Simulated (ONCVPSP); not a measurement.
# Pseudopotential generation, with input and output: Sm

- system: samarium (Sm, Z = 62), core [Kr] 4d10 4f6, reference valence 5s2 5p6 6s1.5 6p0.5, valence charge 10.
- method: ONCV potential, PBEsol, scalar-relativistic, made with ONCVPSP 4.0.1

**Key numbers**

- outcome: generated, with a spurious state above the valence levels
- cutoffs needed: 8.5 Ha and 11 Ha (the cutoffs at which the residual kinetic energy of the hardest occupied pseudo-wave falls to 1 and 0.1 mHa per electron)
- ghost test: no bound ghost flagged; GHOST(+) flagged for s at 36.3 eV, d at 146.6 eV
- largest excitation error: -44 meV (all-electron minus pseudo) for 5s2 5p6 6s0 6p0, out of 4 test configurations
- rms error of d²Exc/dni dnj: 5.07 mHa without and 1.58 mHa with the model core
- clearest signs, in the scattering phases, of states that the all-electron atom lacks: s near 1.3 Ha
- range over which the phases arctan(r R′/R) at the test radius agree within 0.05 rad (a looser test near the poles than one of phase shifts): s: up to about 1.1 Ha; p: over the whole range computed; d: up to about 0.9 Ha; f: not judged, local potential alone
- hardware: 1 CPU thread, shared host
- wall time: 7 s

**Notes**

The scattering phases show an s state near 1.3 Ha, 1.5 Ha above the channel's reference energy, that the all-electron atom lacks; it spoils states at that energy. Warnings of the program, in the generation or the tests: wellstate: localized bound state found for n= 5 l= 2. The open f shell is frozen into the core, so the potential fits one valence alone and carries no f magnetism.

**Input**
```
# ATOM AND REFERENCE CONFIGURATION
# atsym  z   nc   nv     iexc    psfile
  Sm 62.00   10    4  -116133      upf
#
#   n    l    f
    1    0    2.00
    2    0    2.00
    2    1    6.00
    3    0    2.00
    3    1    6.00
    3    2   10.00
    4    0    2.00
    4    1    6.00
    4    2   10.00
    4    3    6.00
    5    0    2.00
    5    1    6.00
    6    0    1.50
    6    1    0.50
#
# PSEUDOPOTENTIAL AND OPTIMIZATION
# lmax
    2
#
#   l,   rc,      ep,       ncon, nbas, qcut
    0    2.30    0.00    4    7    4.80
    1    3.20    0.00    4    7    3.90
    2    3.15    0.10    4    8    3.10
#
# LOCAL POTENTIAL
# lloc, lpopt,  rc(5),   dvloc0
    4    5    1.45   -1.00
#
# VANDERBILT-KLEINMAN-BYLANDER PROJECTORs
# l, nproj, debl
    0    2    3.30
    1    2    1.10
    2    2    2.00
#
# MODEL CORE CHARGE
# icmod, fcfact, rcfact
    3    3.50    1.70
#
# LOG DERIVATIVE ANALYSIS
# epsh1, epsh2, depsh
   -3.00    5.00    0.02
#
# OUTPUT GRID
# rlmax, drl
    6.00    0.01
#
# TEST CONFIGURATIONS
# ncnf
    4
# nvcnf
#   n    l    f
    4
    5    0    2.00
    5    1    6.00
    6    0    2.00
    6    1    0.00
#
    4
    5    0    2.00
    5    1    6.00
    6    0    1.00
    6    1    0.00
#
    4
    5    0    2.00
    5    1    6.00
    6    0    0.00
    6    1    0.00
#
    4
    5    0    2.00
    5    1    6.00
    6    0    0.00
    6    1    1.00
#
```

Run as:
```bash
oncvpsp.x < Sm.dat > Sm.out
```

**Log (extracts)**
```
ONCVPSP  (Optimized Norm-Conservinng Vanderbilt PSeudopotential)
scalar-relativistic version 4.0.1

#   n    l    f        energy (Ha)
    1    0    2.00    -1.7147548E+03
    2    0    2.00    -2.8023832E+02
    2    1    6.00    -2.5000935E+02
    3    0    2.00    -6.1409013E+01
    3    1    6.00    -5.1960835E+01
    3    2   10.00    -3.9165974E+01
    4    0    2.00    -1.2212507E+01
    4    1    6.00    -9.1075073E+00
    4    2   10.00    -4.7530735E+00
    4    3    6.00    -1.1620048E-01
    5    0    2.00    -1.6161998E+00
    5    1    6.00    -8.7897077E-01
    6    0    1.50    -1.4591026E-01
    6    1    0.50    -5.5365510E-02

Reference configufation results
  iterations    37
  all-electron total energy (Ha)   -1.04234905D+04

Begin loop to  construct optimized pseudo wave functions
and semi-local pseudopoentials for all angular momenta

Calculating optimized projector #   1

 for l=   0

    Fraction of norm inside rc  0.954400
    Optimizing pswf for qcut=   4.80 a_B^-1,  ecut=  11.53 Ha
    Residual kinetic energy error=  2.54D-05 Ha

    Energy error per electron        Cutoff
         Ha          eV             Ha
         0.01000     0.27211        5.74
         0.00100     0.02721        8.48
         0.00010     0.00272       10.62
         0.00001     0.00027       18.49

Calculating optimized projector #   2

 for l=   0

    Fraction of norm inside rc  0.060838
    Optimizing pswf for qcut=   4.80 a_B^-1,  ecut=  11.53 Ha
    Residual kinetic energy error=  2.81D-05 Ha

    Energy error per electron        Cutoff
         Ha          eV             Ha
         0.01000     0.27211        2.51
         0.00100     0.02721        7.92
         0.00010     0.00272       10.42
         0.00001     0.00027       16.42

Calculating optimized projector #   1

 for l=   1

    Fraction of norm inside rc  0.982102
    Optimizing pswf for qcut=   3.90 a_B^-1,  ecut=   7.61 Ha
    Residual kinetic energy error=  1.06D-05 Ha

    Energy error per electron        Cutoff
         Ha          eV             Ha
         0.01000     0.27211        4.47
         0.00100     0.02721        5.67
         0.00010     0.00272        6.80
         0.00001     0.00027        7.86

Calculating optimized projector #   2

 for l=   1

    Fraction of norm inside rc  0.069136
    Optimizing pswf for qcut=   3.90 a_B^-1,  ecut=   7.61 Ha
    Residual kinetic energy error=  1.85D-06 Ha

    Energy error per electron        Cutoff
         Ha          eV             Ha
         0.01000     0.27211        2.95
         0.00100     0.02721        4.62
         0.00010     0.00272        5.95
         0.00001     0.00027        6.96

WARNING wellstate: localized bound state found for n= 5 l= 2
WARNING this state with energy -0.08063306
WARNING will be used for the first projector

   Wellstate for l =  2  n =  8
     eigenvalue =   1.9194
     asymptotic potential =   2.4194
     half-point radius =  5.8865

Calculating optimized projector #   1

 for l=   2

    Fraction of norm inside rc  0.577109
    Optimizing pswf for qcut=   3.10 a_B^-1,  ecut=   4.80 Ha
    Residual kinetic energy error=  1.83D-03 Ha

    Energy error per electron        Cutoff
         Ha          eV             Ha
         0.01000     0.27211        3.73
         0.00100     0.02721        5.92
         0.00010     0.00272       21.11
         0.00001     0.00027       25.23

Calculating optimized projector #   2

 for l=   2

    Fraction of norm inside rc  0.219577
    Optimizing pswf for qcut=   3.10 a_B^-1,  ecut=   4.80 Ha
    Residual kinetic energy error=  3.88D-02 Ha

    Energy error per electron        Cutoff
         Ha          eV             Ha
         0.01000     0.27211        6.01
         0.00100     0.02721       20.68
         0.00010     0.00272       29.82
         0.00001     0.00027       35.17

Construct Vanderbilt / Kleinmman-Bylander projectors

B matrix Hermiticity error, ll=   0
   1   2    1.0695E-04

  Orthonormal projector coefficients  8.4428E+00  1.2475E+00

B matrix Hermiticity error, ll=   1
   1   2    3.4041E-05

  Orthonormal projector coefficients  6.4609E+00  1.1336E+00

B matrix Hermiticity error, ll=   2
   1   2    6.5591E-05

  Orthonormal projector coefficients  3.9871E+00 -1.3666E+00

Model core correction analysis
  based on d2Exc/dn_idn_j

d2excae - all-electron derivatives

   -2.488016D-02   -2.178038D-02   -1.541508D-03   -7.511876D-04
   -2.178037D-02   -2.218096D-02   -2.962693D-03   -9.196025D-04
   -1.541150D-03   -2.961835D-03   -2.755960D-02   -2.090504D-02
   -7.512017D-04   -9.196119D-04   -2.088770D-02   -2.731583D-02

d2excps - pseudofunction derivatives with no core correction

   -4.016960D-02   -2.989868D-02   -2.770321D-03   -1.205756D-03
   -2.989953D-02   -2.835303D-02   -3.750987D-03   -1.218001D-03
   -2.770365D-03   -3.749970D-03   -2.889533D-02   -2.139483D-02
   -1.205877D-03   -1.218114D-03   -2.137699D-02   -2.758049D-02

rms 2nd derivative error    5.067530E-03

rmatch, rhocmatch    1.1999    3.7750

Teter function model core charge with specified parameters

d2excps - pseudofunction derivatives with core correction

   -2.222832D-02   -1.844986D-02   -1.728490D-03   -7.033176D-04
   -1.844982D-02   -1.905092D-02   -3.167014D-03   -8.905836D-04
   -1.728208D-03   -3.166528D-03   -2.828663D-02   -2.123796D-02
   -7.033305D-04   -8.906874D-04   -2.121992D-02   -2.752962D-02

rms 2nd derivative error    1.580540E-03

Pseudoatom total energy  -30.725591

Diagnostic tests using Vanderbilt-Kleinman-Bylander pseudopotentials
  1 or more projectors used as specified by nproj input data

   l    rcore       rmatch      e in        delta e   norm test  slope test

   0   2.3032327   2.3731639  -1.6161998   0.0000006   1.0001137   1.0001073
   0   2.3032327   2.3731639  -0.1459103   0.0000011   1.0000228   1.0000193

   1   3.2005658   3.2977420  -0.8789708   0.0000004   1.0000759   1.0000716
   1   3.2005658   3.2977420  -0.0553655   0.0000003   1.0000108   1.0000087

   2   3.1625020   3.2585224  -0.0806331   0.0000000   1.0000143   1.0000142
   2   3.1625020   3.2585224   1.9193669   0.0000074   1.0000629   1.0000629

 Testing for bound ghosts
   n   l    E NL Schr. Eq   E Basis Diag.   E Cutoff

   1   0       -1.616199       -1.616196     35.92
   2   0       -0.145909       -0.118990     35.92

   2   1       -0.878970       -0.878956     21.99
   3   1       -0.055365       -0.042254     21.99

   3   2       -0.080633       -0.079270     34.41

 Testing for highly-localized positive-energy ghosts
       l    <radius>/rc     E Basis Diag.   E Cutoff

       0        0.385505        1.333573     35.92  WARNING - GHOST(+)

       2        0.996528        5.388190     34.41  WARNING - GHOST(+)

Test configuration 0

   n   l     f        eae           eps        diff
   1   0  2.0000-1714.75477441
   2   0  2.0000 -280.23832197
   2   1  6.0000 -250.00934621
   3   0  2.0000  -61.40901281
   3   1  6.0000  -51.96083496
   3   2 10.0000  -39.16597396
   4   0  2.0000  -12.21250728
   4   1  6.0000   -9.10750731
   4   2 10.0000   -4.75307347
   4   3  6.0000   -0.11620048
   5   0  2.0000   -1.61619976   -1.61619919    5.75D-07
   5   1  6.0000   -0.87897077   -0.87897036    4.15D-07
   6   0  1.5000   -0.14591026   -0.14590919    1.07D-06
   6   1  0.5000   -0.05536551   -0.05536517    3.42D-07

    Total energies and differences
      AE_ref= -1.04234905D+04  AE_tst= -1.04234905D+04  dif=  0.00D+00
      PS_ref= -3.07255907D+01  PS_tst= -3.07255907D+01  dif= -3.55D-14
      PSP excitation error=  3.55D-14

Test configuration 1

   n   l     f        eae           eps        diff
   1   0  2.0000-1714.73071698
   2   0  2.0000 -280.21450617
   2   1  6.0000 -249.98550770
   3   0  2.0000  -61.38553954
   3   1  6.0000  -51.93735562
   3   2 10.0000  -39.14245776
   4   0  2.0000  -12.18882821
   4   1  6.0000   -9.08376851
   4   2 10.0000   -4.72923595
   4   3  6.0000   -0.09220479
   5   0  2.0000   -1.59124531   -1.58911352    2.13D-03
   5   1  6.0000   -0.85427839   -0.85267132    1.61D-03
   6   0  2.0000   -0.13233109   -0.13210556    2.26D-04

    Total energies and differences
      AE_ref= -1.04234905D+04  AE_tst= -1.04235353D+04  dif= -4.49D-02
      PS_ref= -3.07255907D+01  PS_tst= -3.07703230D+01  dif= -4.47D-02
      PSP excitation error= -1.45D-04

Test configuration 2

   n   l     f        eae           eps        diff
   1   0  2.0000-1714.95616508
   2   0  2.0000 -280.43888387
   2   1  6.0000 -250.21002372
   3   0  2.0000  -61.60855390
   3   1  6.0000  -52.16039869
   3   2 10.0000  -39.36562733
   4   0  2.0000  -12.41236731
   4   1  6.0000   -9.30750280
   4   2 10.0000   -4.95328144
   4   3  6.0000   -0.31664111
   5   0  2.0000   -1.81823721   -1.82346139   -5.22D-03
   5   1  6.0000   -1.08067787   -1.08484959   -4.17D-03
   6   0  1.0000   -0.30927847   -0.30996362   -6.85D-04

    Total energies and differences
      AE_ref= -1.04234905D+04  AE_tst= -1.04233158D+04  dif=  1.75D-01
      PS_ref= -3.07255907D+01  PS_tst= -3.05508740D+01  dif=  1.75D-01
      PSP excitation error= -4.25D-05

Test configuration 3

   n   l     f        eae           eps        diff
   1   0  2.0000-1715.22033636
   2   0  2.0000 -280.70129655
   2   1  6.0000 -250.47262991
   3   0  2.0000  -61.86891563
   3   1  6.0000  -52.42080051
   3   2 10.0000  -39.62621867
   4   0  2.0000  -12.67341177
   4   1  6.0000   -9.56881002
   4   2 10.0000   -5.21499389
   4   3  6.0000   -0.57832354
   5   0  2.0000   -2.08300635   -2.09912277   -1.61D-02
   5   1  6.0000   -1.34324387   -1.35593061   -1.27D-02

    Total energies and differences
      AE_ref= -1.04234905D+04  AE_tst= -1.04229120D+04  dif=  5.78D-01
      PS_ref= -3.07255907D+01  PS_tst= -3.01454708D+01  dif=  5.80D-01
      PSP excitation error= -1.63D-03

Test configuration 4

   n   l     f        eae           eps        diff
   1   0  2.0000-1715.00094427
   2   0  2.0000 -280.48317047
   2   1  6.0000 -250.25433064
   3   0  2.0000  -61.65220122
   3   1  6.0000  -52.20405441
   3   2 10.0000  -39.40935755
   4   0  2.0000  -12.45644895
   4   1  6.0000   -9.35169678
   4   2 10.0000   -4.99765927
   4   3  6.0000   -0.36113791
   5   0  2.0000   -1.86456158   -1.87405217   -9.49D-03
   5   1  6.0000   -1.12589819   -1.13320994   -7.31D-03
   6   1  1.0000   -0.21856188   -0.21932771   -7.66D-04

    Total energies and differences
      AE_ref= -1.04234905D+04  AE_tst= -1.04232009D+04  dif=  2.90D-01
      PS_ref= -3.07255907D+01  PS_tst= -3.04352932D+01  dif=  2.90D-01
      PSP excitation error= -6.90D-04
```

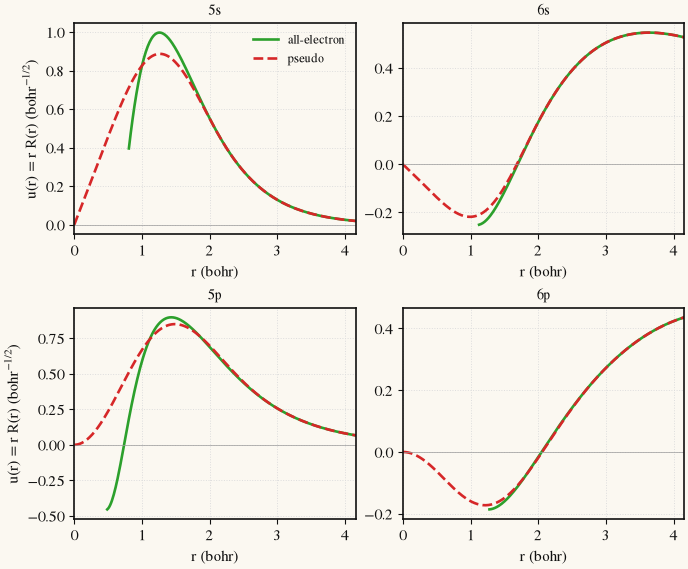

Partial waves u(r) = r R(r), all-electron (solid) and pseudo (dashed). The innermost oscillations of some all-electron curves aren't drawn. Reference configuration 5s2 5p6 6s1.5 6p0.5.

- Matching radii: 5s at 2.30 bohr; 6s at 2.30 bohr; 5p at 3.20 bohr; 6p at 3.20 bohr. The curves merge smoothly, so the plot gives these only roughly.
- Nodes of the pseudo-waves: 5s has no node; 6s has a node at about 1.7 bohr; 5p has no node; 6p has a node at about 2.1 bohr. A node in 6s and 6p is expected, since a lower shell of the same l is also in the valence and the two must stay orthogonal.

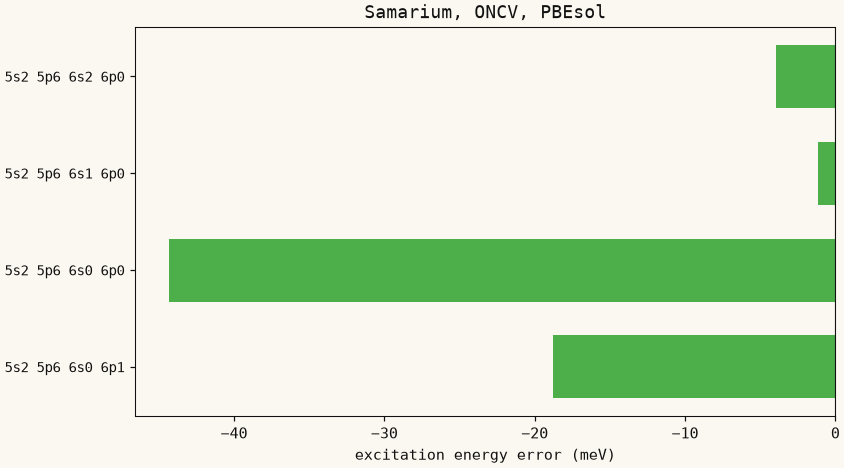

Errors, all-electron minus pseudo, of the energies of valence configurations relative to the unpolarised reference 5s2 5p6 6s1.5 6p0.5.

- Worst configuration: 5s2 5p6 6s0 6p0 (charge +2): the error is -44 meV on an all-electron energy of +15.74 eV relative to the reference, or 0.28 %.
- Errors in meV: 5s2 5p6 6s2 6p0: -3.9; 5s2 5p6 6s1 6p0: -1.2; 5s2 5p6 6s0 6p0: -44; 5s2 5p6 6s0 6p1: -19.
- Configurations within 10 meV and within 50 meV: 2 and 4 of 4.

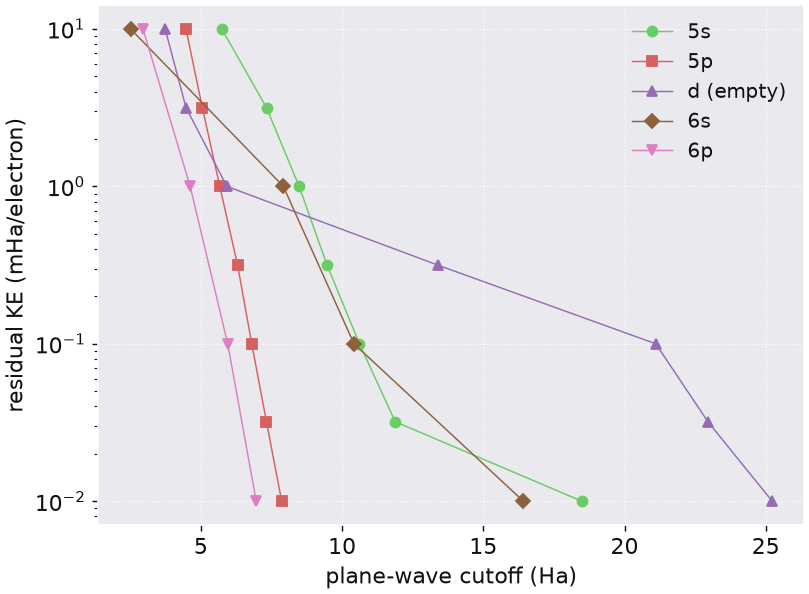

Residual kinetic energy of the pseudo-waves (the first of each channel, and further valence shells) beyond the plane-wave cutoff, as the generator prints it.

- Cutoffs for 1 mHa per electron: 5s: 8.5 Ha; 6s: 7.9 Ha; d (empty): 5.9 Ha; 5p: 5.7 Ha; 6p: 4.6 Ha.
- Cutoffs for the occupied states: 8.5 Ha for 1 mHa and 11 Ha for 0.1 mHa per electron. The first is set by 5s.
